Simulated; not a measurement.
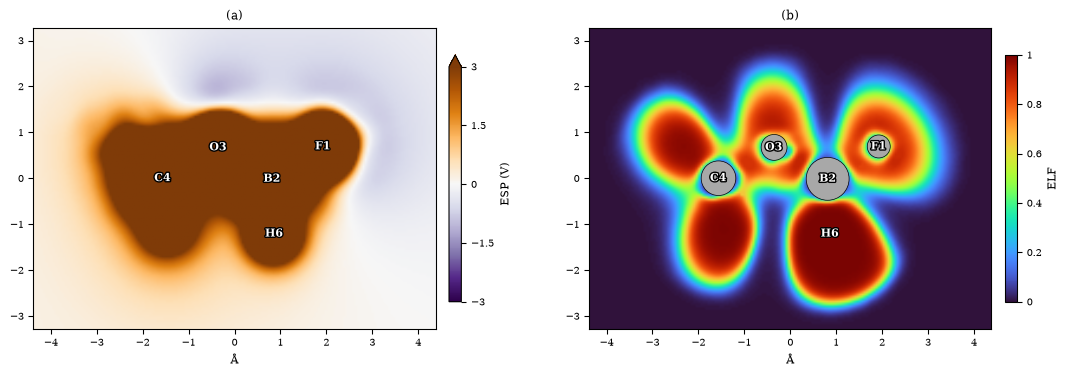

The picture shows: CH3BF2O (SMILES FBOCF). (a) electrostatic potential; (b) electron localisation function on the plane of atoms F1, B2 and O3. Grey discs cover the atomic cores in the ELF map.

Geometry: PBE0-D4/def2-TZVP.

These are results of an electronic-structure code, RKS PBE0-D4/def2-TZVPP, not measurements.

Input

```
crystal:
  periodic: [false, false, false]
  atoms:
    - {symbol: F, position_ang: [-1.731741, -1.844925, 0.245478]}
    - {symbol: B, position_ang: [-1.108651, -0.713059, -0.013202]}
    - {symbol: O, position_ang: [0.178276, -0.608961, 0.388337]}
    - {symbol: C, position_ang: [0.917943, 0.526141, 0.096426]}
    - {symbol: F, position_ang: [1.602208, 0.328760, -1.067654]}
    - {symbol: H, position_ang: [-1.684871, 0.178297, -0.564754]}
    - {symbol: H, position_ang: [0.274881, 1.402030, -0.037670]}
    - {symbol: H, position_ang: [1.644155, 0.674515, 0.897240]}
basis:
  gaussian: {orbitals: def2-TZVPP}
hamiltonian: {xc: pbe0, dispersion: d4}
output: {orbitals: {seedname: orbitals}}
```

Command:

```sh
dft run in.yaml --threads 2 --pin off --events-out ev --progress --plain --max-ram 4352MiB
```

Q: Read the bonding off the picture.

A: The section cuts through F, B, O, C and H sites.
B–F (1.32 Å): the ELF peaks at about 0.85 between the atoms; a polar covalent bond.
B–O (1.35 Å): the ELF peaks at about 0.90 between the atoms; a short, strongly polar bond.
C–O (1.39 Å): the ELF peaks at about 0.85 between the atoms: a polar covalent bond.
B–H (1.20 Å): the ELF climbs to about 1 towards the hydrogen, as it does in any bond to H; a covalent bond by its length.
The ELF also peaks beside F1 and O3, away from the bonds: lone-pair regions.
Outside the dense part of the molecule the potential is most negative (−1.1 V) near O3.

The PBE0-D4/def2-TZVPP single point behind this (8 atoms in its input) took 4.8 s of wall time on 2 threads of Arm Neoverse N1. The host was shared, and the program was a development build.
